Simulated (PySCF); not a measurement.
# C$_{5}$H$_{13}$BO$_{2}$Si$_{2}$: what the fields show

```yaml
atoms:
  - { symbol: C, position_ang: [-3.4190, 1.1978, 0.4730] }
  - { symbol: C, position_ang: [-2.2357, 0.8465, -0.0089] }
  - { symbol: Si, position_ang: [-1.2899, -0.7242, 0.4532] }
  - { symbol: O, position_ang: [-2.2312, -1.7760, 1.2820] }
  - { symbol: C, position_ang: [-1.0650, -1.6802, -1.1870] }
  - { symbol: O, position_ang: [-0.2403, -1.3669, -2.0146] }
  - { symbol: Si, position_ang: [0.8097, -0.2683, 1.3576] }
  - { symbol: B, position_ang: [2.0048, 0.2860, -0.0926] }
  - { symbol: C, position_ang: [1.9071, 1.7490, -0.6732] }
  - { symbol: C, position_ang: [2.9187, -0.7611, -0.8268] }
  - { symbol: H, position_ang: [-3.9163, 2.1137, 0.1916] }
  - { symbol: H, position_ang: [-3.9538, 0.5726, 1.1705] }
  - { symbol: H, position_ang: [-1.7492, 1.5162, -0.7075] }
  - { symbol: H, position_ang: [-2.5633, -1.5785, 2.1530] }
  - { symbol: H, position_ang: [-1.6883, -2.5814, -1.3609] }
  - { symbol: H, position_ang: [0.5853, 0.7398, 2.4224] }
  - { symbol: H, position_ang: [1.2230, -1.4494, 2.1489] }
  - { symbol: H, position_ang: [2.8344, 2.1180, -1.1083] }
  - { symbol: H, position_ang: [1.1845, 1.7200, -1.4918] }
  - { symbol: H, position_ang: [1.5455, 2.4949, 0.0328] }
  - { symbol: H, position_ang: [3.7517, -0.3354, -1.3834] }
  - { symbol: H, position_ang: [2.2759, -1.2530, -1.5625] }
  - { symbol: H, position_ang: [3.3066, -1.5530, -0.1881] }
```

Geometry: GFN2-xTB.

The calculation used PBE0/pcSseg-1, SCF density, gas phase, non-relativistic (PySCF).

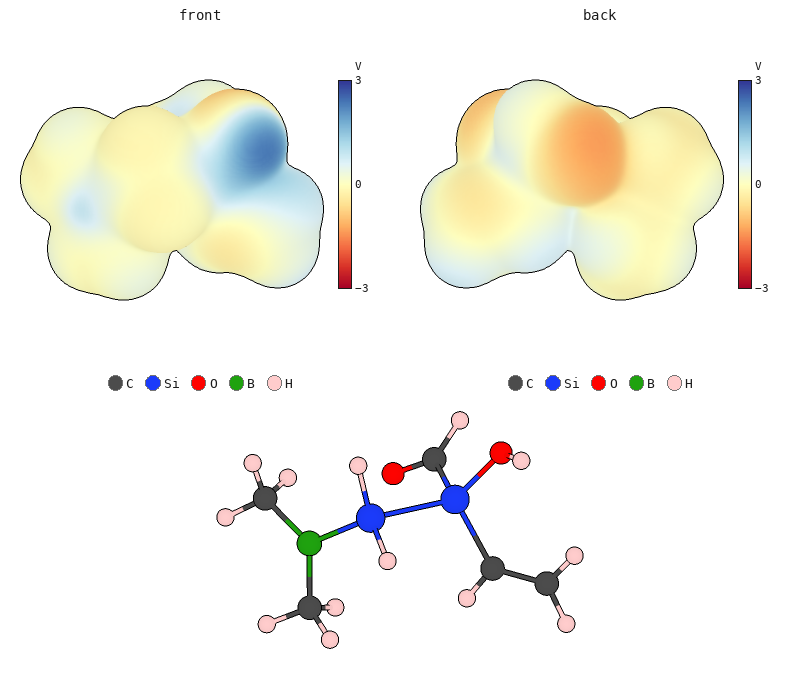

Figure 1. The electrostatic potential painted on the density surface at 0.001 e/bohr³, seen from the front and from behind; red is negative and blue positive. The bare structure is drawn below in the same view.

> Which sites attract a positive test charge, and which a negative one?

A positive charge is drawn to the negative regions and a negative charge to the positive ones. The most negative region (about −1.3 V) lies over O6, the most positive (about +2.2 V) over H14. O6 is a likely acceptor of a hydrogen bond.

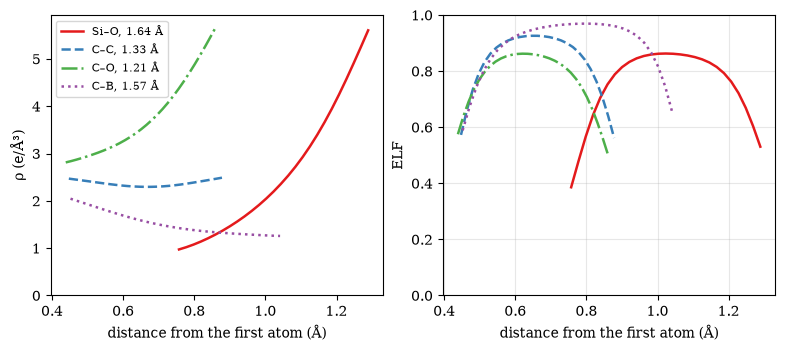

Figure 2. Total electron density and ELF along straight lines between neighbouring atoms. The curves leave out the atomic cores.

> What can be read from the curves?

Si–O (1.64 Å): the density is about 1.1 e/Å³ at the midpoint; the ELF peaks at about 0.85 between the atoms: a shared but strongly polarised pair.
C–C (1.33 Å): the density is about 2.3 e/Å³ at the midpoint; the ELF peaks at about 0.95 between the atoms (a short, multiple covalent bond).
C–O (1.21 Å): ρ is about 3.3 e/Å³ halfway; the ELF peaks at about 0.85 between the atoms (a short, multiple covalent bond).
C–B (1.57 Å): ρ is about 1.4 e/Å³ halfway; the ELF peaks at about 0.95 between the atoms; a covalent bond.

Timing: the PBE0/pcSseg-1 NMR shielding run behind this (23 atoms in its input) took 2.4 min of wall time on one thread of Arm Neoverse N1, with a peak memory of 1.2 GiB. The host was shared with other jobs.
